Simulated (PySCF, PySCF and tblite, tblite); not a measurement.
# C₇H₉NO: a path driven as rotation about a bond, and NMR exchange, part 2 of 2

PySCF and tblite. Atoms count from 0. Earlier steps stand in the parts before.

### 8 The path in numbers

Job settings and geometry (Å):

```
{"job": {"smiles": "CO/C=C\\n1cccc1", "charge": 0, "mult": 1, "motion": "rotation", "what": "aryl carbonyl or vinyl", "atoms": [4, 3], "drives": [{"terms": [["t", [5, 4, 3, 2], 0.25], ["t", [5, 4, 3, 13], 0.25], ["t", [8, 4, 3, 2], 0.25], ["t", [8, 4, 3, 13], 0.25]], "by": 180, "n": 12}], "study": "path", "level": {"kind": "nmr", "xc": "CAM-B3LYP", "basis": "pcSseg-1"}, "fields": [80, 100, 800], "first": 5, "seed": 910, "kind": "path"}, "charge": 0, "multiplicity": 1}
C      3.144467     0.077587    -0.882858
O      1.777177     0.085303    -0.554802
C      1.472855    -0.386100     0.688741
C      0.238784    -0.470779     1.189939
N     -0.953510    -0.115754     0.581821
C     -1.137082     0.393844    -0.671458
C     -2.473087     0.599272    -0.865771
C     -3.135401     0.199984     0.316005
C     -2.175215    -0.233635     1.183285
H      3.221172     0.490180    -1.887224
H      3.550022    -0.939977    -0.877183
H      3.724382     0.697977    -0.191028
H      2.310203    -0.707697     1.295385
H      0.123461    -0.858882     2.190885
H     -0.306106     0.568744    -1.322073
H     -2.933252     0.991264    -1.751509
H     -4.191597     0.231520     0.498443
H     -2.266033    -0.616533     2.181321
```

The log of the run:

```text
stationary points (kcal/mol above the start)
  n  kind          group   xTB      DFT    lowest mode
  0  minimum      Cs       0.00     0.00      39.1
  1  saddle       Cs       5.20     3.39     -66.5
  2  minimum      C1       0.01     0.00      39.1

GFN2-xTB energies: T/K, barrier G, reaction G (kcal/mol), k forward, k back (1/s)
 150.00     4.91     0.01   4.36e+05   2.26e+05
 200.00     5.00     0.01   2.84e+07   1.46e+07
 250.00     5.11     0.01   3.52e+08    1.8e+08
 298.15     5.24     0.01   1.81e+09   9.21e+08
 350.00     5.38     0.01   6.38e+09   3.25e+09
 400.00     5.53     0.01   1.59e+10   8.07e+09
 500.00     5.86     0.01   5.74e+10   2.91e+10

CAM-B3LYP/pcSseg-1 + D3(BJ) energies: T/K, barrier G, reaction G (kcal/mol), k forward, k back (1/s)
 150.00     3.10     0.01    1.9e+08   9.66e+07
 200.00     3.19     0.01    2.7e+09   1.37e+09
 250.00     3.30     0.01   1.35e+10   6.82e+09
 298.15     3.42     0.01   3.84e+10   1.94e+10
 350.00     3.57     0.01   8.63e+10   4.35e+10
 400.00     3.72     0.01   1.55e+11   7.82e+10
 500.00     4.05     0.01   3.55e+11   1.79e+11
```

Barriers by level (kcal/mol; entropies in cal/(mol K)). Zero-point and thermal terms come from xTB in every row. ΔG‡ leaves symmetry out; the rate counts equivalent paths (a factor of 2); effective ΔG‡, where given, is the barrier that would give that rate by Eyring's equation alone:

| level | ΔE‡ | with zero-point | ΔH‡ | ΔS‡ | ΔG‡ (298 K) | ΔE of reaction | k at 298 K (1/s) | effective ΔG‡ |
| --- | --- | --- | --- | --- | --- | --- | --- | --- |
| GFN2-xTB | 5.20 | 4.78 | 4.35 | -3.0 | 5.24 | 0.01 | 1.8e+09 | 4.82 |
| CAM-B3LYP/pcSseg-1 + D3(BJ) | 3.39 | 2.97 | 2.54 | -3.0 | 3.42 | 0.00 | 3.8e+10 | 3.01 |

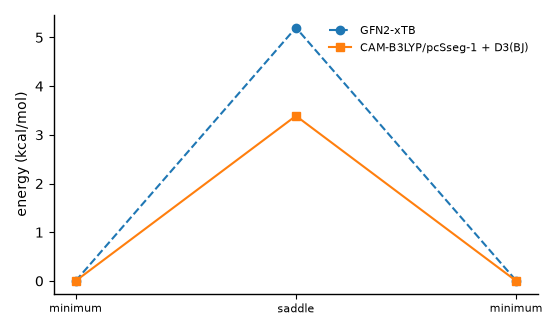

The xTB stationary points, at both levels.

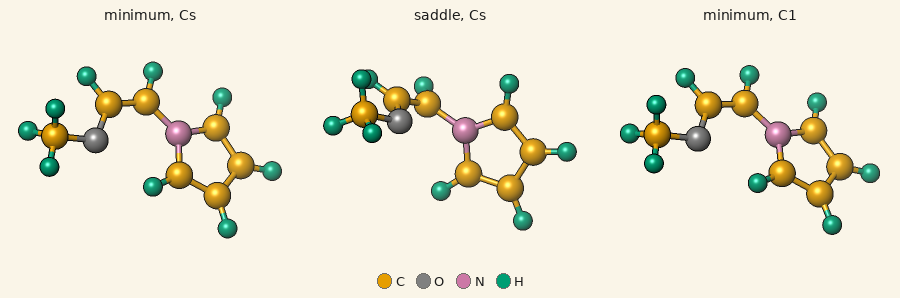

The stationary points in order.

Sites that the driver pairs across this motion, and where their lines would merge (no couplings; faster rotations or exchange between molecules can average them sooner):

| nucleus | sites: shielding (ppm) | proton frequency (MHz) | spread (Hz) | coalescence (K) | lines at 298 K |
| --- | --- | --- | --- | --- | --- |
| $^{1}$H | H14: 24.08; H17: 25.27 | 80 | 95 | 65 | 1 |
| $^{1}$H | H14: 24.08; H17: 25.27 | 100 | 119 | 65 | 1 |
| $^{1}$H | H14: 24.08; H17: 25.27 | 800 | 948 | 72 | 1 |
| $^{13}$C | C5: 56.0; C8: 58.6 | 80 | 51 | 63 | 1 |
| $^{13}$C | C5: 56.0; C8: 58.6 | 100 | 63 | 64 | 1 |
| $^{13}$C | C5: 56.0; C8: 58.6 | 800 | 507 | 70 | 1 |
| $^{13}$C | C6: 66.4; C7: 67.8 | 80 | 28 | 62 | 1 |
| $^{13}$C | C6: 66.4; C7: 67.8 | 100 | 35 | 62 | 1 |
| $^{13}$C | C6: 66.4; C7: 67.8 | 800 | 277 | 68 | 1 |

### 9 Nudged elastic band

Job settings and geometry (Å):

```
{"job": {"start": "idpp", "steps": 3, "xc": "GFN2-xTB", "basis": "xTB", "kind": "neb"}, "charge": 0, "multiplicity": 1}
C      3.144467     0.077587    -0.882858
O      1.777177     0.085303    -0.554802
C      1.472855    -0.386100     0.688741
C      0.238784    -0.470779     1.189939
N     -0.953510    -0.115754     0.581821
C     -1.137082     0.393844    -0.671458
C     -2.473087     0.599272    -0.865771
C     -3.135401     0.199984     0.316005
C     -2.175215    -0.233635     1.183285
H      3.221172     0.490180    -1.887224
H      3.550022    -0.939977    -0.877183
H      3.724382     0.697977    -0.191028
H      2.310203    -0.707697     1.295385
H      0.123461    -0.858882     2.190885
H     -0.306106     0.568744    -1.322073
H     -2.933252     0.991264    -1.751509
H     -4.191597     0.231520     0.498443
H     -2.266033    -0.616533     2.181321
```

The log of the run:

```text
image   E - E0 / eV
  0       0.0000
  1       0.6606
  2       1.2632
  3       1.1448
  4       1.2211
  5       0.6234
  6       0.0002
```

This input is unsound on purpose: too few band steps.

The run did not converge, so its numbers are no properties of the molecule.

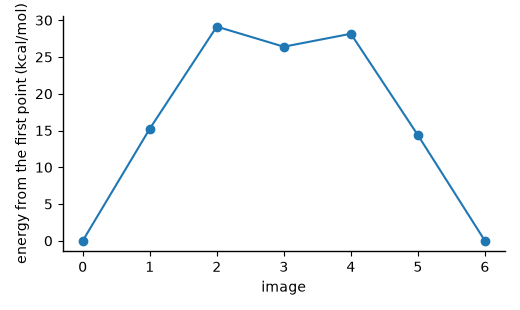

Energy along the band.

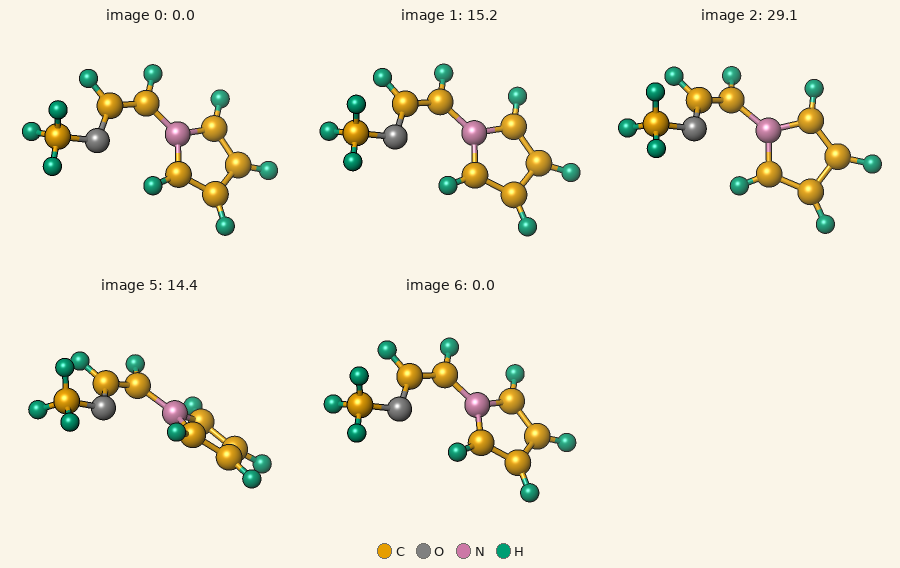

Images along the band, with energies in kcal/mol.

### 10 What came out

This closing draws on all 2 parts.

| quantity | value |
| --- | --- |
| barrier (CAM-B3LYP/pcSseg-1 + D3(BJ)) | ΔE‡ 3.4, ΔG‡(298 K) 3.4 kcal/mol |
| barrier (GFN2-xTB) | ΔE‡ 5.2 kcal/mol |
| rate at 298 K | 3.8e+10 s⁻¹ |
| end of the path | the start, renumbered or mirrored |
| coalescence of $^{1}$H H14 | 72 K at 800 MHz |
| stages that failed or stayed incomplete | 1 |

In words: DFT puts the top 3.4 kcal/mol above the start (xTB: 5.2); the rate from the DFT barrier is 3.8e+10 s⁻¹ at 298 K. An error of 1.4 kcal/mol changes that rate tenfold. The $^{1}$H lines of H14 and its partners, 948 Hz apart at 800 MHz, merge at 72 K, so by this path alone the exchange at 298 K is fast for them; other paths were not followed.
